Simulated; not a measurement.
# TaO3: one candidate structure

Where does TaO3 go from the start given, TiAl3 (D0_22) type (I4/mmm, No. 139)?

Computed with an electronic-structure code (DFT PBE, scalar-relativistic, plane waves, PAW, unless a step's input says otherwise).

2 further runs of the same task are left out: 2 set aside as unsound or not needed.

**1. The system as given**

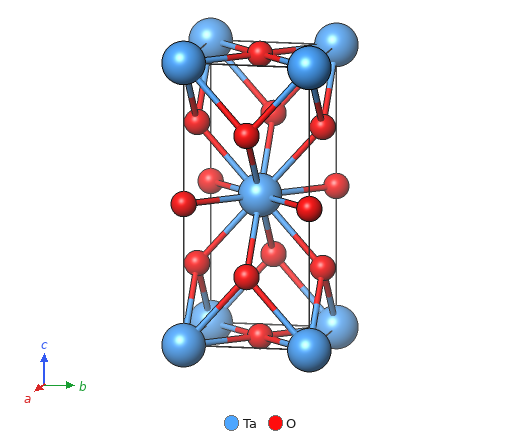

Start, viewed slightly off an axis; tantalum blue, oxygen red. Atoms on the faces are drawn again on the opposite ones. The cell drawn here is the conventional one.

Coordinates:

```xyz
4
Lattice="-1.9105 1.9105 4.2677 1.9105 -1.9105 4.2677 1.9105 1.9105 -4.2677" Properties=species:S:1:pos:R:3 pbc="T T T"
Ta    0.0000    0.0000    0.0000
O     0.0000    0.0000    4.2677
O     1.9105    0.0000    2.1338
O     0.0000    1.9105    2.1338
```

**2. A first look at the start**

Input file input.yaml:

```yaml
crystal:
  lattice:
    - [-1.9105251856, 1.9105251856, 4.2676666483]
    - [1.9105251856, -1.9105251856, 4.2676666483]
    - [1.9105251856, 1.9105251856, -4.2676666483]
  atoms:
    - { symbol: Ta, position: [0.0, 0.0, 0.0] }
    - { symbol: O, position: [0.5, 0.5, 0.0] }
    - { symbol: O, position: [0.25, 0.75, 0.5] }
    - { symbol: O, position: [0.75, 0.25, 0.5] }
basis:
  ecutwfc: 420
kpoints:
  mp_grid: { grid: [6, 6, 6] }
hamiltonian:
  xc: pbe
scf:
  occupations: { method: gaussian, width: 0.1 }
  lower_state_search: "off"
output:
  forces: true
  stress: true
  eigenvalues: true
```

The run is started by

```bash
$ dft run input.yaml --threads 1 --pin off --max-ram 2560MiB --backend cpu --events-out ev --progress --plain --runs-dir out
```

Standard output, cut to the lines that bear on the results:

```text
[...]
SCF converged after 8 iterations
Free energy (F): -11624.405650 eV
[...]
E sigma→0 (E₀):  -11624.385591 eV
Entropy (-TS):   -0.040119 eV (-10.030 meV/atom)
Fermi energy:    5.677055 eV
[...]
--- Forces (eV/Å), atoms counted from 1 ---
  atom   1  Ta     0.00000000     0.00000000     0.00000000
  atom   2  O      0.00000000     0.00000000    -0.00000000
  atom   3  O      0.00000000     0.00000000     0.00000000
  atom   4  O     -0.00000000    -0.00000000     0.00000000
[...]
--- Stress (GPa, compression-positive) ---
      -44.136590       0.000000       0.000000
        0.000000     -44.136590       0.000000
        0.000000       0.000000     -48.832848
  P = ⅓ Tr σ = -45.7020 GPa (-457.020 kbar)
--- Band table (eV; the first three rows and the last of 30) ---
  k-point 0: bands = ["-65.1424", "-31.2815", "-31.2815", "-31.2326", "-11.3503", "-10.1510", "-9.7047", "2.6416", "3.0480", "3.0946", "3.0946", "3.7529", "3.7529", "5.6528", "5.7196", "5.8131", "5.8131", "6.3378", "6.8419", "6.9727"]
[...]
```

Wall time 1.2 s (1 thread of Intel Xeon 6975P-C (Granite Rapids), shared host); peak memory 0.37 GiB.

Read-out: pressure -45.7 GPa, largest force 0.00 eV/Å, gap on this mesh none (metal). With stress or forces this large, a rough relaxation on a coarse mesh goes ahead of the careful one.

**3. Rough relaxation on the coarse mesh**

Input file input.yaml:

```yaml
crystal:
  lattice:
    - [-1.9105251856, 1.9105251856, 4.2676666483]
    - [1.9105251856, -1.9105251856, 4.2676666483]
    - [1.9105251856, 1.9105251856, -4.2676666483]
  atoms:
    - { symbol: Ta, position: [0.0, 0.0, 0.0], spin: 0.84 }
    - { symbol: O, position: [0.5, 0.5, 0.0], spin: -0.46 }
    - { symbol: O, position: [0.25, 0.75, 0.5], spin: -0.96 }
    - { symbol: O, position: [0.75, 0.25, 0.5], spin: -0.96 }
basis:
  ecutwfc: 420
kpoints:
  mp_grid: { grid: [6, 6, 6] }
hamiltonian:
  xc: pbe
scf:
  occupations: { method: gaussian, width: 0.1 }
  lower_state_search: "off"
output:
  forces: true
  stress: true
  eigenvalues: true
  populations: true
magnetization:
  spin_polarized: true
relax:
  adjacent_minimum: "off"
  f_tol: 0.04
  max_steps: 70
  cell: { stress_tol: 0.4 }
```

The run is started by

```bash
$ dft run input.yaml --threads 1 --pin off --max-ram 2560MiB --backend cpu --events-out ev --progress --plain --runs-dir out
```

Standard output:

```text
Warning: RAYON_NUM_THREADS=1 ignored (pool sized by the plan → 1); use --threads N
Engine: dft, x86_64-unknown-linux-gnu
Pseudopotentials: kind: paw
Pseudopotential: Ta, paw, valence charge 13, recommended cutoff 420 eV (normal), Ta.paw
Pseudopotential: O, paw, valence charge 6, recommended cutoff 420 eV (normal), O.paw
Functional definition: PBE
  parameter kappa = 0.804
  parameter beta = 0.06672455060314922
  exchange = pbe_x(kappa = kappa, mu = beta*pi^2/3)
  correlation = pbe_c(beta = beta)
Crystal: 4 atoms, lattice volume = 62.310 Å³
Basis set: ecut = 420 eV, 1203 PW (Γ), exchange–correlation on 72×72×72 points (8 copies of the dense FFT grid, shifted against one another)
Bands: 22, of which v1, the nominal top of the filled ones, is band 16 counted from 1 (15 counted from 0)
Symmetry: 16 space group operations
Space group: I4/mmm (ITA 139), of the structure as read, at distance tolerance 4.0e-5 Å
Magnetic group: BNS 139.531 (UNI 1191), of the structure as read, at distance tolerance 4.0e-5 Å
k-points: 30 of 216
Non-local potential: Ta, projectors of the file, l = 0: 3, l = 1: 2, l = 2: 2, l = 3: 1
Non-local potential: O, projectors of the file, l = 0: 2, l = 1: 2, l = 2: 1
PAW form: soft (Blöchl's): semilocal exchange-correlation on the pseudo side does not see the compensation charge
PAW one-centre angular grid: Ta, 590 points (default); XC on 64 Gauss nodes
PAW one-centre angular grid: O, 110 points (default); XC on 64 Gauss nodes
Initial density: superposition of atomic densities (chi_scale 0.1, normalization cell, long waves kept (reshape's long-wave potential 0.02 eV rms))
Starting moments: Σ|m| = 3.22 μB on 4 of 4 sites
Initial wavefunctions: pseudopotential atomic-orbital guess
Functional: x = pbe(κ = 0.804, μ = 0.2195149727645171), c = pbe(β = 0.06672455060314922)
SCF iter   1: F=—  HF=-11625.166363 eV  |F-HF|=—  |Δ(HF+E_count)|=         —  Δρ=5.92e-2 (↑5.92e-2 ↓5.15e-2)  dr2=8.63e0  dr2_m=1.50e-1  M=-1.193 μB ∫|m|=3.333 μB  β_m=0.30  ethr=3.10e-3  ⟨swp⟩=5.8  Hψ=5235  notcnv=0
preconditioner: auto → Kerker (q_TF=auto, 2.429 Å⁻¹)  [metal: Δε(μ)=0.040 eV  Ē_g=7.332 eV  σ=0.100 eV  W_gap=0.22  n_scr=14 (ndim 8)  ℏωp=22.6 eV  f_vac=0.000  D(μ)=3.29/eV (n_scr^D=32)]
spin=Collinear: Kerker preconditioning applied to the charge; magnetization (m = ρ↑ − ρ↓) channel mixes plain (no charge-response kernel on spin).
SCF iter   2: F=—  HF=-11624.823749 eV  |F-HF|=—  |Δ(HF+E_count)|=   3.43e-1  Δρ=3.70e-2 (↑3.70e-2 ↓2.25e-2)  dr2=2.89e0  dr2_m=1.60e-1  M=-1.014 μB ∫|m|=2.344 μB  β_m=0.30  ethr=3.10e-3  ⟨swp⟩=2.2  Hψ=2760  notcnv=0  defer=49
SCF iter   3: F=—  HF=-11624.633815 eV  |F-HF|=—  |Δ(HF+E_count)|=   1.90e-1  Δρ=1.64e-2 (↑1.23e-2 ↓1.64e-2)  dr2=3.28e-1  dr2_m=4.78e-2  M=-1.099 μB ∫|m|=2.631 μB  β_m=0.30  ethr=3.10e-3  ⟨swp⟩=2.0  Hψ=1745  notcnv=0  defer=56
SCF iter   4: F=—  HF=-11624.691385 eV  |F-HF|=—  |Δ(HF+E_count)|=   5.76e-2  Δρ=2.17e-2 (↑2.17e-2 ↓1.12e-2)  dr2=8.57e-1  dr2_m=4.74e-2  M=-1.142 μB ∫|m|=3.094 μB  β_m=1.00  ethr=1.06e-3  ⟨swp⟩=2.2  Hψ=2134  notcnv=0  defer=58
SCF iter   5: F=—  HF=-11624.654012 eV  |F-HF|=—  |Δ(HF+E_count)|=   3.74e-2  Δρ=4.92e-3 (↑4.92e-3 ↓2.67e-3)  dr2=8.61e-3  dr2_m=3.85e-3  M=-1.090 μB ∫|m|=3.097 μB  β_m=0.30  ethr=1.06e-3  ⟨swp⟩=2.0  Hψ=1975  notcnv=0  defer=56
SCF iter   6: F=—  HF=-11624.669977 eV  |F-HF|=—  |Δ(HF+E_count)|=   1.60e-2  Δρ=7.01e-3 (↑7.01e-3 ↓3.58e-3)  dr2=1.09e-1  dr2_m=2.99e-3  M=-1.061 μB ∫|m|=2.966 μB  β_m=0.30  ethr=2.78e-5  ⟨swp⟩=2.2  Hψ=2187  notcnv=0  defer=56
Mixer restart at iter 6: flushing history
spin-set hold released at iteration 6 (site moments contracting): the magnetisation degrees of freedom join the quasi-Newton model from the next iteration; the mixer history was flushed
SCF iter   7: F=—  HF=-11624.668287 eV  |F-HF|=—  |Δ(HF+E_count)|=   1.69e-3  Δρ=6.41e-3 (↑6.41e-3 ↓2.27e-3)  dr2=3.73e-2  dr2_m=5.28e-3  M=-1.092 μB ∫|m|=3.145 μB  β_m=0.25  ethr=2.78e-5  ⟨swp⟩=2.0  Hψ=2080  notcnv=0  defer=56
SCF iter   8: F=—  HF=-11624.666974 eV  |F-HF|=—  |Δ(HF+E_count)|=   1.31e-3  Δρ=1.71e-3 (↑1.71e-3 ↓1.58e-3)  dr2=1.12e-3  dr2_m=1.19e-3  M=-1.081 μB ∫|m|=3.093 μB  β_m=0.17  ethr=2.78e-5  ⟨swp⟩=1.9  Hψ=1702  notcnv=0  defer=56
SCF iter   9: F=—  HF=-11624.669039 eV  |F-HF|=—  |Δ(HF+E_count)|=   2.06e-3  Δρ=2.23e-3 (↑2.23e-3 ↓1.21e-3)  dr2=1.70e-3  dr2_m=1.36e-3  M=-1.079 μB ∫|m|=3.119 μB  β_m=0.23  ethr=3.61e-6  ⟨swp⟩=1.9  Hψ=1539  notcnv=0  defer=56
SCF iter  10: F=—  HF=-11624.671559 eV  |F-HF|=—  |Δ(HF+E_count)|=   2.52e-3  Δρ=1.64e-3 (↑1.64e-3 ↓8.21e-4)  dr2=5.64e-4  dr2_m=8.06e-4  M=-1.074 μB ∫|m|=3.173 μB  β_m=0.43  ethr=3.61e-6  ⟨swp⟩=2.0  Hψ=1859  notcnv=0  defer=56
SCF iter  11: F=—  HF=-11624.672897 eV  |F-HF|=—  |Δ(HF+E_count)|=   1.34e-3  Δρ=4.35e-4 (↑4.22e-4 ↓4.35e-4)  dr2=2.15e-5  dr2_m=9.81e-5  M=-1.057 μB ∫|m|=3.251 μB  β_m=0.58  ethr=1.82e-6  ⟨swp⟩=2.1  Hψ=2125  notcnv=0  defer=56
SCF iter  12: F=—  HF=-11624.673107 eV  |F-HF|=—  |Δ(HF+E_count)|=   2.10e-4  Δρ=4.45e-4 (↑4.45e-4 ↓2.73e-4)  dr2=5.46e-5  dr2_m=6.76e-5  M=-1.051 μB ∫|m|=3.283 μB  β_m=0.79  ethr=6.92e-8  ⟨swp⟩=2.2  Hψ=2353  notcnv=0  defer=55
SCF iter  13: F=—  HF=-11624.673330 eV  |F-HF|=—  |Δ(HF+E_count)|=   2.23e-4  Δρ=2.80e-4 (↑2.80e-4 ↓6.46e-5)  dr2=7.16e-5  dr2_m=1.19e-5  M=-1.036 μB ∫|m|=3.333 μB  β_m=0.90  ethr=6.92e-8  ⟨swp⟩=2.6  Hψ=2332  notcnv=0  defer=55
SCF iter  14: F=—  HF=-11624.673333 eV  |F-HF|=—  |Δ(HF+E_count)|=   3.32e-6  Δρ=7.10e-5 (↑7.10e-5 ↓2.83e-5)  dr2=6.45e-6  dr2_m=7.20e-7  M=-1.034 μB ∫|m|=3.338 μB  β_m=0.95  ethr=6.92e-8  ⟨swp⟩=2.0  Hψ=1810  notcnv=0  defer=55
iter 15 did not close the SCF: its close was put off until two iterations running show no level that it waits for move by more than its bar (scf_convergence_deferred on its scf_iter line)
SCF iter  15: F=-11624.673334 eV  HF=-11624.673334 eV  |F-HF|=6.91e-9  |Δ(HF+E_count)|=   6.73e-7  Δρ=5.83e-6 (↑5.83e-6 ↓3.35e-6)  dr2=3.81e-8  dr2_m=5.76e-9  M=-1.033 μB ∫|m|=3.342 μB  β_m=0.97  ethr=3.23e-10  ⟨swp⟩=7.5  Hψ=6224  notcnv=0
iter 16 did not close the SCF: its close was put off until two iterations running show no level that it waits for move by more than its bar (scf_convergence_deferred on its scf_iter line)
SCF iter  16: F=-11624.673334 eV  HF=-11624.673334 eV  |F-HF|=1.33e-9  |Δ(HF+E_count)|=   2.72e-8  Δρ=1.86e-6 (↑1.86e-6 ↓9.02e-7)  dr2=1.73e-9  dr2_m=7.02e-10  M=-1.033 μB ∫|m|=3.342 μB  β_m=0.99  ethr=1.23e-10  ⟨swp⟩=2.0  Hψ=4065  notcnv=0
SCF iter  17: F=-11624.673334 eV  HF=-11624.673334 eV  |F-HF|=6.73e-10  |Δ(HF+E_count)|=   2.14e-9  Δρ=7.43e-7 (↑7.43e-7 ↓2.50e-7)  dr2=8.15e-10  dr2_m=8.04e-11  M=-1.033 μB ∫|m|=3.342 μB  ethr=5.58e-12  ⟨swp⟩=1.0  Hψ=3511  notcnv=0
SCF 1 converged in 17 iterations: F = -11624.673334 eV  dr2 = 8.15e-10
relax step   1: F+E_penalty+E_count = -11624.67333403 eV  Δ(F+E_penalty+E_count) = +0.000e0 eV  max|allowed force component| = 5.204e-18 eV/Å  Δτ_max = 0.0000 Å  P = -42.586 GPa  Ω = 62.310 Å³  (17 SCF iters, dr2 threshold 1.00e-7 eV, accepted)
[... from here on, the SCF cycles and remarks between the steps are left out ...]
relax step   2: F+E_penalty+E_count = -11626.98333971 eV  Δ(F+E_penalty+E_count) = -2.310e0 eV  max|allowed force component| = 7.806e-18 eV/Å  Δτ_max = 0.0000 Å  P = -46.755 GPa  Ω = 54.232 Å³  energy of the carried Pulay correction = +3.353e-2 eV  (12 SCF iters, dr2 threshold 4.00e-7 eV, accepted)
relax step   3: F+E_penalty+E_count = -11629.10624158 eV  Δ(F+E_penalty+E_count) = -2.123e0 eV  max|allowed force component| = 8.674e-18 eV/Å  Δτ_max = 0.0000 Å  P = -45.667 GPa  Ω = 47.154 Å³  energy of the carried Pulay correction = +6.701e-2 eV  (9 SCF iters, dr2 threshold 4.00e-7 eV, accepted)
relax step   4: F+E_penalty+E_count = -11630.68010618 eV  Δ(F+E_penalty+E_count) = -1.574e0 eV  max|allowed force component| = 1.821e-17 eV/Å  Δτ_max = 0.0000 Å  P = -37.193 GPa  Ω = 41.477 Å³  energy of the carried Pulay correction = +9.717e-2 eV  (8 SCF iters, dr2 threshold 4.00e-7 eV, accepted)
relax step   5: F+E_penalty+E_count = -11631.64000661 eV  Δ(F+E_penalty+E_count) = -9.599e-1 eV  max|allowed force component| = 3.990e-17 eV/Å  Δτ_max = 0.0000 Å  P = -19.388 GPa  Ω = 36.844 Å³  energy of the carried Pulay correction = +1.243e-1 eV  (9 SCF iters, dr2 threshold 4.00e-7 eV, accepted)
relax step   6: F+E_penalty+E_count = -11632.00445921 eV  Δ(F+E_penalty+E_count) = -3.645e-1 eV  max|allowed force component| = 3.469e-17 eV/Å  Δτ_max = 0.0000 Å  P = -0.183 GPa  Ω = 34.129 Å³  energy of the carried Pulay correction = +1.414e-1 eV  (10 SCF iters, dr2 threshold 4.00e-7 eV, accepted)
relax step   7: F+E_penalty+E_count = -11632.17845119 eV  Δ(F+E_penalty+E_count) = -1.740e-1 eV  max|allowed force component| = 3.296e-17 eV/Å  Δτ_max = 0.0000 Å  P = +1.148 GPa  Ω = 34.104 Å³  energy of the carried Pulay correction = +1.417e-1 eV  (10 SCF iters, dr2 threshold 4.00e-7 eV, accepted)
relax step   8: F+E_penalty+E_count = -11632.17238012 eV  Δ(F+E_penalty+E_count) = +6.071e-3 eV  max|allowed force component| = 1.214e-17 eV/Å  Δτ_max = 0.0000 Å  P = +2.667 GPa  Ω = 34.133 Å³  energy of the carried Pulay correction = +1.415e-1 eV  (7 SCF iters, dr2 threshold 4.00e-7 eV, rejected (line search))
relax step   9: F+E_penalty+E_count = -11632.22114458 eV  Δ(F+E_penalty+E_count) = -4.269e-2 eV  max|allowed force component| = 2.082e-17 eV/Å  Δτ_max = 0.0000 Å  P = -0.810 GPa  Ω = 34.420 Å³  energy of the carried Pulay correction = +1.397e-1 eV  (8 SCF iters, accepted)
relax step  10: F+E_penalty+E_count = -11632.22205839 eV  Δ(F+E_penalty+E_count) = -9.138e-4 eV  max|allowed force component| = 1.821e-17 eV/Å  Δτ_max = 0.0000 Å  P = +0.100 GPa  Ω = 34.314 Å³  energy of the carried Pulay correction = +1.403e-1 eV  (6 SCF iters, dr2 threshold 4.00e-7 eV, accepted)
relax step  11: F+E_penalty+E_count = -11632.20537953 eV  Δ(F+E_penalty+E_count) = +1.668e-2 eV  max|allowed force component| = 1.821e-17 eV/Å  Δτ_max = 0.0000 Å  P = -0.937 GPa  Ω = 34.314 Å³  stress off target by 9.61e-1 GPa  SCF on the basis re-selected at this cell (its energy is not comparable with the rows above)  (6 SCF iters)
relax step  12: F+E_penalty+E_count = -11632.20636889 eV  Δ(F+E_penalty+E_count) = -9.894e-4 eV  max|allowed force component| = 2.776e-17 eV/Å  Δτ_max = 0.0000 Å  P = +0.045 GPa  Ω = 34.205 Å³  energy of the carried Pulay correction = +6.813e-4 eV  (6 SCF iters, dr2 threshold 4.00e-7 eV, accepted)
relax step  13: F+E_penalty+E_count = -11632.20564722 eV  Δ(F+E_penalty+E_count) = +7.217e-4 eV  max|allowed force component| = 2.602e-17 eV/Å  Δτ_max = 0.0000 Å  P = +0.011 GPa  Ω = 34.205 Å³  stress off target by 1.29e-2 GPa  SCF on the basis re-selected at this cell (its energy is not comparable with the rows above)  (4 SCF iters)
basis re-selected at this cell: Δ(F+E_penalty+E_count) = +7.217e-4 eV, ΔP = -0.034 GPa vs the last step (what re-selecting the basis moved, of the pressure what is left beyond the Pulay correction that the steps carried, after the strain that the cell walked since its last selection, with what the two solves' SCF thresholds leave and, on support functions, any second-order correction that the steps lacked; it is no measure of the basis error at this ecutwfc). This SCF's stress stands 1.29e-2 GPa from its target on what of the cell is left free (relax.cell.stress_tol is 4.00e-1 GPa) and its largest allowed force component is 2.60e-17 eV/Å (relax.f_tol is 4.00e-2 eV/Å): within both
SCF converged after 4 iterations
Magnetization: -0.9900 μB (15.0050 up, 15.9950 down)
Absolute magnetization: 1.1059 μB (∫|ρ↑−ρ↓|, with the PAW one-centre terms)
Spin contamination: 0.0073 ħ² per cell (⟨S²⟩ above its minimum at these occupations)
Per-site moments (μB) at R_I (Å): [(0.030003299338019405, 0.9299369595611705), (-0.663461339351988, 0.9299369595611703), (-0.17272047396608453, 0.9299369595611703), (-0.17272047396608456, 0.9299369595611703)]
Free energy (F): -11632.205647 eV
Harris-Foulkes:  -11632.205647 eV  (|F-HF|=1.60e-10)
Internal energy: -11632.201044 eV  (E = F + TS)
E sigma→0 (E₀):  -11632.203346 eV
Entropy (-TS):   -0.004603 eV (-1.151 meV/atom)
Fermi energy:    15.381803 eV
--- Per-component energies (eV) ---
  E_band       = -45.355300
  E_kinetic    = 885.939181
  E_local      = -1087.245918  (includes V_loc(G=0)·N_el)
  E_nonlocal   = 157.082834
  E_hartree    = 350.670585
  E_xc         = -438.745416
  E_vxc        = -485.405066  (∫ρ·V_xc dr)
  E_paw        = -8868.215727  (= ΣΔE_a)
  E_vpaw       = -217.074716  (= ΣTr[D̂ρ^β])
  E_aug_tail   = 0.007322  (compensation charges beyond the density's cutoff)
  E_ewald      = -2631.693905
  E_smearing   = -0.004603  (= −TS)
  E_closure    = 0.000000  (closes the sum)
  Σ components = -11632.205647   (vs F -11632.205647, Δ=0.00e0)
--- Forces (eV/Å), atoms counted from 1 ---
  atom   1  Ta     0.00000000    -0.00000000    -0.00000000
  atom   2  O     -0.00000000    -0.00000000    -0.00000000
  atom   3  O      0.00000000     0.00000000     0.00000000
  atom   4  O     -0.00000000     0.00000000    -0.00000000
  max |Σ_I F_I| component: 2.08e-17 eV/Å
--- Stress (GPa, compression-positive) ---
        0.010240      -0.000000      -0.000000
       -0.000000       0.010240       0.000000
       -0.000000      -0.000000       0.012874
  P = ⅓ Tr σ = 0.0111 GPa (0.111 kbar)
--- Band table (eV; the first three rows and the last of 60) ---
  k-point 0 ↑: bands = ["-54.0148", "-20.2600", "-20.2600", "-20.2235", "-5.4959", "-0.8670", "0.0367", "9.1867", "9.1881", "9.1881", "10.7699", "12.0087", "12.0087", "15.5203", "15.5203", "15.9661", "16.0061", "16.7992", "21.4492", "21.7614", "21.7614", "23.3372"]
  k-point 1 ↑: bands = ["-54.0118", "-20.3211", "-20.2952", "-20.2281", "-4.9396", "-1.3651", "-0.1898", "8.6465", "8.9791", "10.4617", "10.6024", "11.7523", "13.0525", "13.9030", "15.3125", "15.5207", "16.6240", "19.0283", "21.0577", "21.4420", "21.5714", "24.6695"]
  k-point 2 ↑: bands = ["-54.0058", "-20.4285", "-20.3651", "-20.2378", "-3.6142", "-2.1733", "-1.0372", "8.5964", "9.0123", "9.9804", "11.7639", "12.0880", "13.3247", "14.6678", "14.9537", "15.6362", "17.3794", "20.0518", "20.3222", "20.3383", "21.3465", "26.0107"]
  k-point 29 ↓: bands = ["-53.9886", "-20.3648", "-20.2547", "-20.2547", "-3.5451", "-3.3588", "-1.8067", "9.3593", "9.3593", "10.1691", "12.5194", "13.2605", "13.2644", "13.2644", "14.2363", "14.2363", "16.6405", "17.0643", "17.3752", "19.2974", "19.2974", "25.0611"]
--- Relaxed structure (11 steps of the walk, 10 accepted, 2 SCFs on fresh bases) ---
  F+E_penalty+E_count = -11632.20564722 eV   max|allowed force component| = 2.602e-17 eV/Å   (the final SCF, on the basis selected at the relaxed cell)
  cell:  # Å, volume = 34.2047 Å³
    - [-1.6979980582034833, 1.6979980582034833, 2.9658649470973812]
    - [1.6979980582034833, -1.6979980582034833, 2.9658649470973812]
    - [1.6979980582034833, 1.6979980582034833, -2.9658649470973812]
  atoms:
    - { symbol: Ta, position: [8.478362041015216e-36, -4.497654657217189e-35, -4.272454942564126e-35] }
    - { symbol: O, position: [0.5000000000000001, 0.5000000000000001, 1.7171123806898356e-35] }
    - { symbol: O, position: [0.25000000000000006, 0.75, 0.5] }
    - { symbol: O, position: [0.75, 0.25000000000000006, 0.5] }
--- Löwdin populations: 4 sites ---
  site symbol       q [e]    m [muB]
     0     Ta     11.2767     0.0788
     1      O      6.4133    -0.7173
     2      O      6.5847    -0.1764
     3      O      6.5847    -0.1764
  spilling = 0.004535 (of n_electrons = 31.000000)
```

Wall time 33 s (1 thread of Intel Xeon 6975P-C (Granite Rapids), shared host); peak memory 0.44 GiB.

Relaxation path:

| step | E - E(step 1) (eV/cell) | largest force component (eV/Å) | pressure (GPa) | volume (Å³) |
| --- | --- | --- | --- | --- |
| 1 | 0.0000 | 0.0000 | -42.59 | 62.31 |
| 2 | -2.3100 | 0.0000 | -46.76 | 54.23 |
| 3 | -4.4329 | 0.0000 | -45.67 | 47.15 |
| 4 | -6.0068 | 0.0000 | -37.19 | 41.48 |
| 5 | -6.9667 | 0.0000 | -19.39 | 36.84 |
| 6 | -7.3311 | 0.0000 | -0.18 | 34.13 |
| 7 | -7.5051 | 0.0000 | 1.15 | 34.10 |
| 8 | -7.4990 | 0.0000 | 2.67 | 34.13 |
| 9 | -7.5478 | 0.0000 | -0.81 | 34.42 |
| 10 | -7.5487 | 0.0000 | 0.10 | 34.31 |
| 11 | -7.5320 | 0.0000 | -0.94 | 34.31 |
| 12 | -7.5330 | 0.0000 | 0.04 | 34.20 |
| 13 | -7.5323 | 0.0000 | 0.01 | 34.20 |

Step 1 is the start. Steps 11, 13 each repeat the geometry before them on a plane-wave basis chosen anew, so the energy can jump there without any move. Step 8 was tried and not accepted.

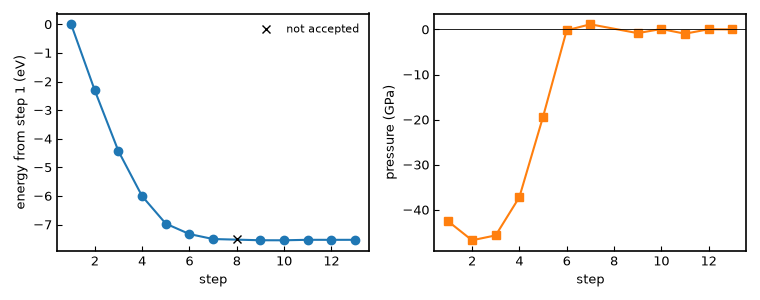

Energy and pressure along the relaxation.

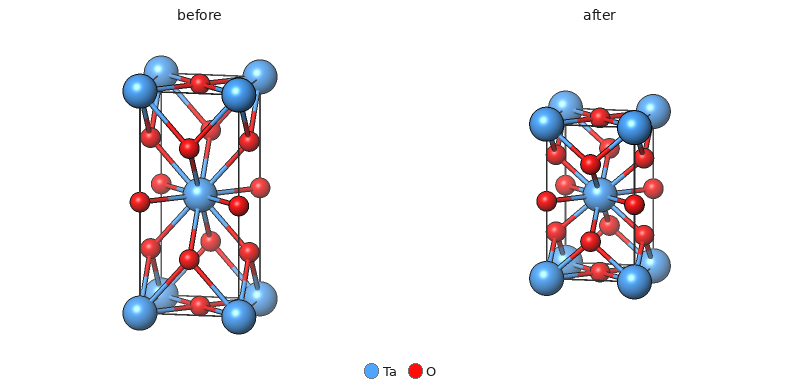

Before and after, at one scale.

Lengths and angles in the start's conventional setting:

|  | before | after | change |
| --- | --- | --- | --- |
| a (Å) | 3.821 | 3.396 | -11.1 % |
| b (Å) | 3.821 | 3.396 | -11.1 % |
| c (Å) | 8.535 | 5.932 | -30.5 % |
| volume (Å³/atom) | 15.58 | 8.55 | -45.1 % |
| shortest distance (Å) | 2.702 | 2.254 | -16.6 % |
| space group (0.01 Å) | I4/mmm | I4/mmm | same |

Forces and stress were held to the start's 16 operations: a distortion of lower symmetry was not tested.

Site by site:

| atom | moment in the atom's sphere (μB) | Löwdin electrons |
| --- | --- | --- |
| Ta1 | 0.03 | 11.28 |
| O2 | -0.66 | 6.41 |
| O3 | -0.17 | 6.58 |
| O4 | -0.17 | 6.58 |

(Part 1 of 2 ends here.)
